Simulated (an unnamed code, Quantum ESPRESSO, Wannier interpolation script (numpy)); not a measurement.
**Turning the moments of free-standing square Rh monolayer, spacing 3.288 A**

Aim: see how the Hall vector of free-standing square Rh monolayer, spacing 3.288 A follows the direction of the moments.

Method: PBE, plane waves, spinors with spin–orbit coupling; Wannier interpolation on the unnamed code's states.

## 1. Starting point

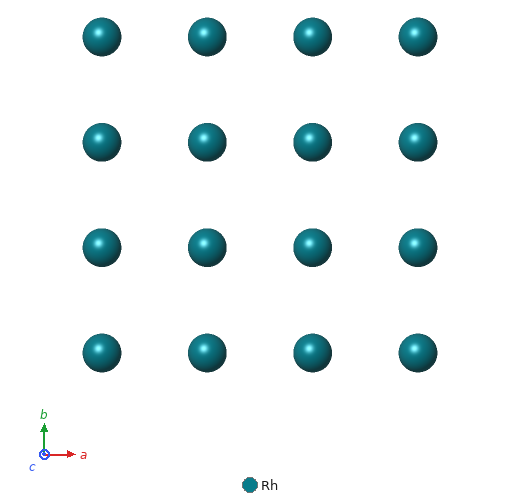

The cell as given, from above (rhodium blue). 3×3×1 cells are drawn. Some periodic images of atoms are drawn too.

The cell holds 1 atom: 1 Rh. Cell: a = 3.288 Å, b = 3.288 Å, c = 14.000 Å, α = 90.0°, β = 90.0°, γ = 90.0°. model lattice. Vacuum lies along c.

 

## 2. Self-consistent run, the unnamed code

Without spin–orbit coupling the anomalous Hall conductivity of a collinear magnet vanishes, so the run uses two-component states. It also sets the energy scale for the windows of the Wannier step. With the coupling on, the direction of the moments lowers the symmetry and decides which components may be finite. A path through the zone is solved too, as a test for the model.

Starting order: parallel moments, majority spin along (0.00, 0.00, 1.00).

input.yaml

```yaml
crystal:
  lattice:
    - [3.288, 0.0, 0.0]
    - [0.0, 3.288, 0.0]
    - [0.0, 0.0, 14.0]
  atoms:
    - { symbol: Rh, position: [0.0, 0.0, 0.5], spin: 1.0, spin_axis: [0.0, 0.0, 1.0] }
kpoints:
  mp_grid: { grid: [6, 6, 1] }
  band_path:
    path: [[0.0, 0.0, 0.0], [0.0, 0.5, 0.0], [0.5, 0.5, 0.0], [0.0, 0.0, 0.0]]
    npoints: 15
scf:
  occupations: { method: fermi_dirac, width: 0.05 }
  n_extra_bands: 11
  max_iter: 120
hamiltonian:
  xc: pbe
  pseudopotentials: { kind: nc_fr }
magnetization:
  noncollinear: true
  spin_orbit: true
basis:
  ecutwfc: 960.0
output:
  write_bands: true
  eigenvalues: true
checkpoint:
  write: ck
```

The run is started by

```sh
dft run input.yaml --threads 2 --pin off --max-ram 6144MiB --backend cpu --events-out ev --progress --plain --runs-dir out
```

Numbers of over 12 decimals in the logs are rounded to 6 here.

Output:

```text
Warning: basis.ecutwfc = 960 eV is below the records' recommended 1197.300995 eV, and the density's cutoff is lower with it unless basis.ecutrho_ratio is high enough to keep the records' density cutoff: compare with a run at a higher cutoff
scf.n_extra_bands = 11 over 17 filled bands (N_el = 17.0): the run solves 28 bands
Engine: dft, x86_64-unknown-linux-gnu
Pseudopotentials: kind: nc_fr
[...]
k-point 0: bands = [... 13 lower, -3.1188, -2.8748, -2.8451, -2.3616, -2.1801, -2.0712, -1.6067, -0.0936, ... 7 higher]
  k-point 1: bands = [... 13 lower, -3.2241, -3.0039, -2.9039, -2.5893, -2.2302, -2.0006, -1.7570, 0.4343, ... 7 higher]
  k-point 2: bands = [... 13 lower, -3.0189, -2.8925, -2.3490, -2.2049, -2.1367, -1.9611, -1.7621, 1.7067, ... 7 higher]
  k-point 9: bands = [... 13 lower, -3.0464, -2.9177, -2.3206, -1.6121, -1.2474, 2.6291, 2.8371, 2.8887, ... 7 higher]
[key lines of the parts left out:]
SCF converged after 36 iterations
Magnetization: |M| = 1.6196 μB,  M = (+0.0000, -0.0000, +1.6196) μB
Free energy (F): -3187.497302 eV
Fermi energy:    -2.147640 eV
```

Wall time 59 s (2 threads of Intel Xeon 6975P-C (Granite Rapids), shared host); peak memory 1.1 GiB.

Read from the output:

| Item | Value |
| --- | --- |
| Fermi energy | -2.148 eV |
| magnetization | 1.620 μB |

The run ends ferromagnetic, in the typed pattern.

The cutoff lies under the one recommended for these potentials, to save time; total energies need not be converged at it.

## 3. The Wannier set

Hall sums need up to millions of k-points, far too many to solve directly. Wannier functions carry the Hamiltonian from a coarse mesh to any point. States in the frozen window are kept exactly on the mesh, and the wide outer window gives the s and p orbitals states to project on.

Trial orbitals: Rh 5s, Rh 5p and Rh 4d (18 spinor functions). The windows are counted from the Fermi energy of the run before: outer to 38.0 eV above it, frozen to 3.0 eV.

input.yaml, the sections that differ from step 2:

```yaml
kpoints:
  mp_grid: { grid: [6, 6, 1] }
checkpoint:
  read: ck
  post_process_only: true
output:
  wannier:
    kmesh: [4, 4, 1]
    projections:
      - { species: Rh, l: s, shell: 5 }
      - { species: Rh, l: p, shell: 5 }
      - { species: Rh, l: d, shell: 4 }
    seedname: w
    disentanglement:
      window: [-5.08, 35.85]
      frozen_window: [-5.08, 0.85]
      conv_tol: 1.0e-07
      mix: 1.0
    minimise: true
    conv_tol: 1.0e-05
    max_iter: 1500
    write_tb: true
    ahc: { kmesh: [16, 16, 1], sigma_tolerance_s_per_cm: 50.0 }
# crystal, scf, hamiltonian, magnetization, basis: as in step 2
```

Output:

```text
[...]
Rh: the file doesn't list 5p, so it is added from the neutral free atom
[...]
Crystal: 1 atoms, lattice volume = 151.353 Å³
Basis set: ecut = 960 eV, 10267 PW (Γ)
Bands: 28, of which v1, the nominal top of the filled ones, is band 17 counted from 1 (16 counted from 0)
Symmetry: 8 space group operations + 8 with time reversal
[...]
k-points: 10 of 36 (time reversal used)
[...]
Wannier search: line search 1 of at most 1500: gauge-dependent spread (as the search counts it) 11.4635640 Å², largest recent change 2.3e0 Å² and fall left 3.8e-2 Å² against conv_tol 1.0e-5 Å², 0 stops escaped
WARN: <dir> by an estimate from the overlaps, the levels of the selected subspace lie 0.045 eV from the frozen bands on average, midway between mesh points. Up to 0.02 eV counts as a good interpolation. More projections, another frozen window or a finer output.wannier.kmesh can bring them closer
[key lines of the parts left out:]
Magnetization: |M| = 1.6196 μB,  M = (-0.0000, +0.0000, +1.6196) μB
Free energy (F): -3187.497302 eV
Fermi energy:    -2.147640 eV
```

The job ended after 2.6 min (2 threads; peak memory 2.4 GiB; 5 min of CPU time).

Read from the output:

```
gauge-invariant spread                         : 17.58 Å²
total spread                                   : 22.55 Å²
line searches of the spread                    : 99
subspace iterations                            : 52
mean miss of frozen states between mesh points : 0.04481 eV
```

## 4. Sums over the zone

The Berry curvature peaks sharply where spin–orbit coupling splits states near the Fermi energy, so the sum is repeated on finer meshes, and a temperature smooths the occupation step.

A script picks the subspace from the projections, lowers the spread by a short descent, and takes spin and orbital operators from the orthonormalised projections. Pairs of states closer than 0.02 eV are damped in the spin and orbital sums (the key broadening serves the optics alone). Meshes are rounded to multiples of the Wannier mesh, and the results are averaged over the point group, which imposes its zeros and equalities. The tops of the windows are set anew from the energies on the Wannier mesh. The cell holds 14.0 Å along the normal, vacuum included. Logs give S/cm of that cell; tables and results give the sheet's conductance, and components with a current or field along the normal have no meaning. The axis is that of the majority spin, which the programs print as a positive magnetization.

berry.in

```
seed = w
model = projections
fermi_energy = -2.14764
temperature = 300
threads = 2
electrons = 9
moments = 0.000 -0.000 1.271
meshes = 48 48 1  108 108 1  160 160 1
reduce_mesh = true
outer_window = -5.08 35.62
frozen_window = -5.08 0.85
subspace_iterations = 15
spread_steps = 150
start = atomic
broadening = 0.1
plane = -0.5 -0.5 -0.0  1 0 0  0 1 0
plane_points = 61
node_window = 0.2
node_mesh = 14
tight_binding_limit = true
bands_file = bands.tsv
path = 0 0 0  0 0.5 0  0.5 0.5 0  0 0 0
check_window = 1.5
```

The run is started by

```sh
python berry.py berry.in
```

Output:

```text
Wannier interpolation of Berry-phase quantities

 bands 185, functions 18, k-points 16 (4 4 1), neighbours 6
 states in the outer window: 138 to 176; frozen: 10 to 14
 subspace: Omega_I = 16.1921 A^2 after 15 iterations; least singular value of the projections 1.44e-01; spread descent 150 steps; share on the trial orbitals 0.9391
 total spread 20.9667 A^2
   n      centre (A)                     spread (A^2)
   1    0.0178    0.0029    7.9020     1.4598
   2   -0.0003    0.0046    6.1042     1.4896
   3   -0.0172   -0.0036    6.0954     1.4623
   4    0.0001   -0.0051    7.8958     1.4898
   5   -0.5120   -0.5118    7.0182     1.2621
   6    0.5358   -0.5357    6.9962     1.2292
[...]
sums are averaged over 16 operations of the point group (8 with time reversal)
 Fermi level of the model for 9 electrons at 300 K: -2.2214 eV (-74 meV from the typed one)

 bands on the path within 1.5 eV of the Fermi level: miss against the run's own, r.m.s. 15.1 meV, largest 137 meV (778 levels)
 model ready after 3 s

 anomalous Hall conductivity at the Fermi level (S/cm)
   mesh            T = 0: yz          zx          xy    |  T: yz          zx          xy       seconds   points summed
   48   48    1          0.0         0.0       357.3  |         0.0         0.0       387.8       0.6      2304
  108  108    1          0.0         0.0       455.5  |         0.0         0.0       379.4       0.4      1680
  160  160    1          0.0         0.0       378.6  |         0.0         0.0       370.5       0.9      3696
 mesh 48 48 1: spin Hall z:xy x:yz y:zx     103.4       1.7      12.5; orbital     234.3    -146.3    -152.5; Nernst   0.000   0.000  -0.483
 mesh 108 108 1: spin Hall z:xy x:yz y:zx     107.6       1.7      12.1; orbital     232.2    -146.3    -152.6; Nernst   0.000   0.000  -0.394
 mesh 160 160 1: spin Hall z:xy x:yz y:zx     110.6       1.7      11.8; orbital     230.5    -146.3    -152.6; Nernst   0.000   0.000  -0.397
 without the off-diagonal position elements, mesh 108 108 1, at T:         0.0         0.0       379.1
 largest part removed by the averaging on the shifted mesh 48 48 1 (noise of model and mesh): ahc 0, shc 30, ohc 10

 at the Fermi level, T = 300 K: states below 9.000, density of states 3.810 /eV a cell
 anomalous Nernst conductivity yz zx xy (A/(m K)):     0.000     0.000    -0.397
 plasma energies xx yy zz (eV):    2.516    2.516    0.000
 spin moment of the model (muB):    0.000    0.000    1.675
 orbital moment about the atoms (muB):   0.0000   0.0000   0.3857
 spin Hall conductivity ((hbar/e) S/cm); rows current, columns field
   x         0.0        0.0        0.0
             0.0        0.0        1.7
             0.0      -11.8        0.0
   y         0.0        0.0       -1.7
             0.0        0.0        0.0
            11.8        0.0        0.0
   z         0.0      110.6        0.0
          -110.6        0.0        0.0
             0.0        0.0        0.0
 orbital (atom-centred) Hall conductivity ((hbar/e) S/cm); rows current, columns field
   x         0.0        0.0        0.0
             0.0        0.0     -146.3
             0.0      152.6        0.0
   y         0.0        0.0      146.3
             0.0        0.0        0.0
          -152.6        0.0        0.0
   z         0.0      230.5        0.0
          -230.5        0.0        0.0
             0.0        0.0        0.0
[...]
curvature map on 61 x 61 points: largest |Omega| x y z (A^2)        0.0        0.0      346.8

 touching points of neighbouring bands within 0.2 eV: 11 found (0 s; the search isn't exhaustive)
    k (fractional)              lower band  E-EF (eV)  Chern number
   0.0235  -0.4992   0.0000        8       0.027 line or unresolved
   0.4979   0.0235   0.0000        8       0.027 line or unresolved
  -0.4981  -0.0235   0.0000        8       0.027 line or unresolved
  -0.0235  -0.4996   0.0000        8       0.027 line or unresolved
   0.0726  -0.3710   0.0000        8      -0.028 line or unresolved
   0.3519  -0.0734   0.0000        8      -0.034 line or unresolved
  -0.0236   0.4968   0.0000        8       0.027 line or unresolved
  -0.3351  -0.0575   0.0000        9      -0.015 line or unresolved
  -0.0427  -0.3287   0.0000        9      -0.003 line or unresolved
   0.3301   0.0471   0.0000        9      -0.006 line or unresolved
   0.0267   0.3252   0.0000        9       0.007 line or unresolved

 done after 6 s
```

It took 6.2 s on 2 threads; peak memory 0.29 GiB; 8.3 s of CPU time.

Counting electrons on the dense mesh moves the Fermi energy by -74 meV from the typed one; the mesh and smearing of the self-consistent run and the miss of the model all enter. All sums of the script use the moved value.

The model follows the run's bands within 1.5 eV of the Fermi energy to 15 meV r.m.s. and 137 meV at worst, inside the 50 and 400 meV that were set as limits.

On the meshes from coarse to fine the Hall conductance at 300 K reads 1.401, 1.371 and 1.339 e²/h. The last step changes it by about 2 %, in the same direction as the step before and not much less, so it is still drifting.

On the meshes from coarse to fine the spin Hall component z:xy at 300 K reads 0.374, 0.389 and 0.400 (hbar/e) e²/h. The last step changes it by about 3 %, in the same direction as the step before and not much less, so it is still drifting.

T = 300 K, mesh [160, 160, 1]. Table of anomalous Hall conductivity, xy by shift of the Fermi energy, zero at the neutral filling:

```
shift of the Fermi energy (eV)  anomalous Hall conductivity, xy (e²/h)
                          -1.4                                   0.172
                          -1.2                                  -0.216
                          -1.0                                   -2.02
                          -0.8                                   -2.42
                          -0.6                                   -1.63
                          -0.4                                   -1.09
                          -0.2                                   0.753
                           0.0                                    1.34
                           0.2                                    1.66
                           0.4                                  -0.087
                           0.6                                  -0.103
                           0.8                                   0.128
                           1.0                                   0.107
                           1.2                                  0.0860
                           1.4                                  0.0700
```

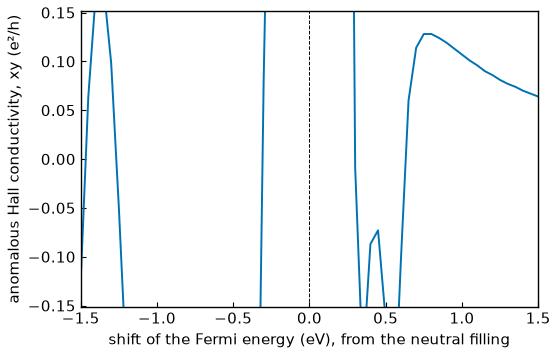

Anomalous Hall conductivity, xy against shift of the Fermi energy.

T = 300 K, mesh [160, 160, 1]. Table of spin Hall conductivity, z:xy by shift of the Fermi energy, zero at the neutral filling:

```
shift of the Fermi energy (eV)  spin Hall conductivity, z:xy ((hbar/e) e²/h)
                         -1.50                                         0.044
                         -1.25                                         0.067
                         -1.00                                         0.318
                         -0.75                                        -0.215
                         -0.50                                        -0.771
                         -0.25                                         0.086
                          0.00                                         0.400
                          0.25                                         0.628
                          0.50                                        -0.003
                          0.75                                         0.106
                          1.00                                          0.09
                          1.25                                         0.072
                          1.50                                         0.059
```

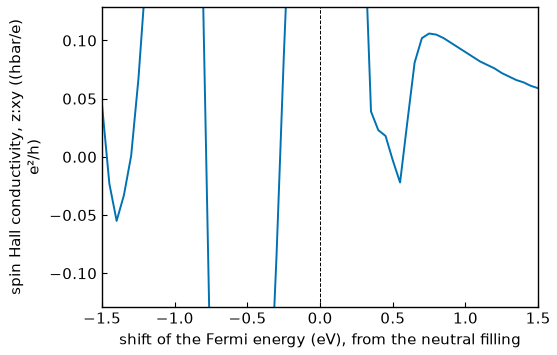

Spin Hall conductivity, z:xy against shift of the Fermi energy.

## 5. SCF on spinors, the unnamed code

The moments are set along another axis, and the chain is run anew.

Starting order: parallel moments, majority spin along (1.00, 0.00, 0.00).

input.yaml, the sections that differ from step 3:

```yaml
crystal:
  lattice:
    - [3.288, 0.0, 0.0]
    - [0.0, 3.288, 0.0]
    - [0.0, 0.0, 14.0]
  atoms:
    - { symbol: Rh, position: [0.0, 0.0, 0.5], spin: 1.0, spin_axis: [1.0, 0.0, 0.0] }
kpoints:
  mp_grid: { grid: [6, 6, 1] }
  band_path:
    path: [[0.0, 0.0, 0.0], [0.0, 0.5, 0.0], [0.5, 0.5, 0.0], [0.0, 0.0, 0.0]]
    npoints: 15
output:
  write_bands: true
  eigenvalues: true
checkpoint:
  write: ck
# scf, hamiltonian, magnetization, basis: as in step 3
```

The run is started by

```sh
dft run input.yaml --threads 2 --pin off --max-ram 6144MiB --backend cpu --events-out ev --progress --plain --runs-dir out
```

Output:

```text
[...]
Crystal: 1 atoms, lattice volume = 151.353 Å³
Basis set: ecut = 960 eV, 10267 PW (Γ)
Bands: 28, of which v1, the nominal top of the filled ones, is band 17 counted from 1 (16 counted from 0)
Symmetry: 4 space group operations + 4 with time reversal
[...]
k-points: 16 of 36
Projection manifold: j_resolved (fully-relativistic pseudo-atomic orbitals)
[...]
k-point 0: bands = [... 13 lower, -3.0336, -2.9974, -2.8720, -2.2850, -2.2749, -2.0676, -1.6090, -0.1027, ... 7 higher]
  k-point 1: bands = [... 13 lower, -3.2462, -3.0308, -2.9537, -2.5321, -2.2628, -2.0244, -1.7584, 0.4238, ... 7 higher]
  k-point 2: bands = [... 13 lower, -3.0607, -2.8567, -2.3982, -2.2371, -2.0690, -2.0138, -1.7775, 1.6967, ... 7 higher]
  k-point 15: bands = [... 13 lower, -2.9546, -2.9531, -2.3390, -1.6415, -1.2682, 2.6705, 2.6879, 3.0099, ... 7 higher]
[key lines of the parts left out:]
SCF converged after 24 iterations
Magnetization: |M| = 1.6674 μB,  M = (+1.6674, +0.0000, +0.0000) μB
Free energy (F): -3187.498323 eV
Fermi energy:    -2.151203 eV
```

Elapsed: 56 s, on 2 threads; peak memory 1.1 GiB; 1.8 min of CPU time.

This step gave:

```
Fermi energy  : -2.151 eV
magnetization : 1.667 μB
```

The run ends ferromagnetic, in the typed pattern.

(Part 1 of 2 ends here.)

[Logs and program files are shortened in this print: banners, set-up blocks, solver, clock and traceback lines can be left out without a mark of their own.]

[Logs are printed without paths, hosts, clocks, repeated set-up lines and the standing remarks that a program may print on its own settings, such as how far it seeks lower states.]

[Hosts, paths, dates, database ids (printed as entryN), source tags and the programs' standing remarks are cut or masked in the printed files.]

[Where a cell is said to come from a database of computed structures, the database is the Materials Project.]

[Lattice constants of own cells that a recipe calls measured were typed without a cited source.]

[This study's Quantum ESPRESSO runs used version 7.5.]
